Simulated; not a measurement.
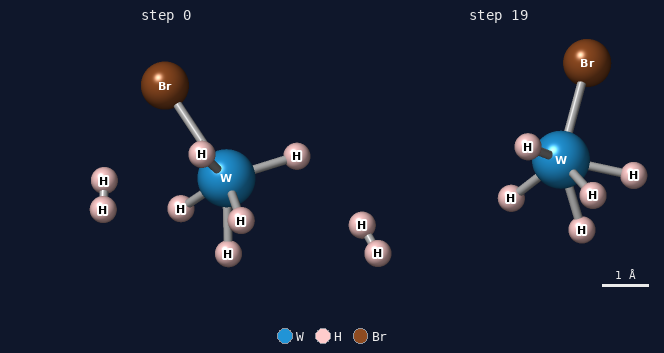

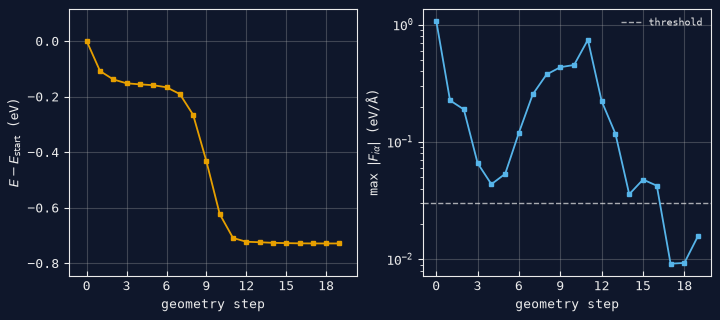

First and last geometry of a relaxation of WH₇Br, with the history of the run. The picture is a ball-and-stick view, seen at a tilt.

The run was meant to prepare an end point of a later path (reaction) calculation, from a guessed geometry; whether the relaxed structure still is that end point isn't judged here.

Level of theory: RHF/def2-SVP.

Input
```yaml
crystal:
  periodic: [false, false, false]
  atoms:
    - { symbol: W, position_ang: [0.245195, 0.254961, -0.36087] }
    - { symbol: H, position_ang: [0.196923, 0.203046, 2.558478] }
    - { symbol: H, position_ang: [1.356096, -0.683946, 0.427017] }
    - { symbol: H, position_ang: [-0.710144, 1.352416, 0.42612] }
    - { symbol: H, position_ang: [-1.372242, -0.127132, -0.10385] }
    - { symbol: H, position_ang: [-0.11244, -1.367824, -0.101892] }
    - { symbol: H, position_ang: [0.33996, 0.349893, -2.060407] }
    - { symbol: Br, position_ang: [1.979058, 2.020234, 0.284909] }
    - { symbol: H, position_ang: [0.660093, 0.688552, 2.314495] }
basis:
  gaussian: { orbitals: def2-SVP }
hamiltonian:
  xc: hf
relax:
  f_tol: 0.03
  max_steps: 50
output:
  orbitals: {}
```

Run as
```bash
dft run input.yaml --threads 1 --pin off --max-ram 2048MiB --backend cpu --events-out ev --progress --plain --runs-dir out
```

> Did the run converge, and what did it change?

It converged. Over 19 geometry steps the energy falls by 0.729 eV. Largest force component: 1.1 eV/Å at the start, 0.016 eV/Å at the end. The largest move after the best rigid fit is that of Br8, 2.14 Å. Largest moves by element: Br 2.14 Å, H 2.08 Å, W 0.47 Å. Some distances before and after: W1–H9 2.742 → 4.866 Å, W1–H2 2.920 → 4.863 Å, W1–Br8 2.557 → 2.459 Å, W1–H7 1.705 → 1.647 Å. Among the angles between lasting bonds that change: H5–W1–H7 102.6° → 61.3°, H3–W1–Br8 79.4° → 109.9°, H3–W1–H4 122.5° → 108.3°.

```
step  E − E(0), eV  largest force component, eV/Å
   0        0.0000                         1.0742
   1       -0.1077                         0.2255
   2       -0.1380                         0.1890
   3       -0.1520                         0.0658
   4       -0.1556                         0.0435
   5       -0.1588                         0.0533
   6       -0.1662                         0.1201
   7       -0.1905                         0.2540
   8       -0.2653                         0.3751
   9       -0.4330                         0.4329
  10       -0.6229                         0.4522
  11       -0.7089                         0.7412
  12       -0.7225                         0.2222
  13       -0.7242                         0.1171
  14       -0.7263                         0.0357
  15       -0.7274                         0.0477
  16       -0.7282                         0.0423
  17       -0.7285                         0.0091
  18       -0.7286                         0.0093
  19       -0.7286                         0.0158
```

Limits of the set-up: the start holds two separate molecules, 2.4 Å apart at their closest, whose relative position is a soft coordinate and is computed without a dispersion correction; Hartree-Fock leaves out electron correlation.

Timing: the run behind this (9 atoms in its input) took 53 s (wall time) on one thread of Arm Neoverse V1, with a peak memory of 0.2 GiB. The host was shared with other jobs. The program was a development build.
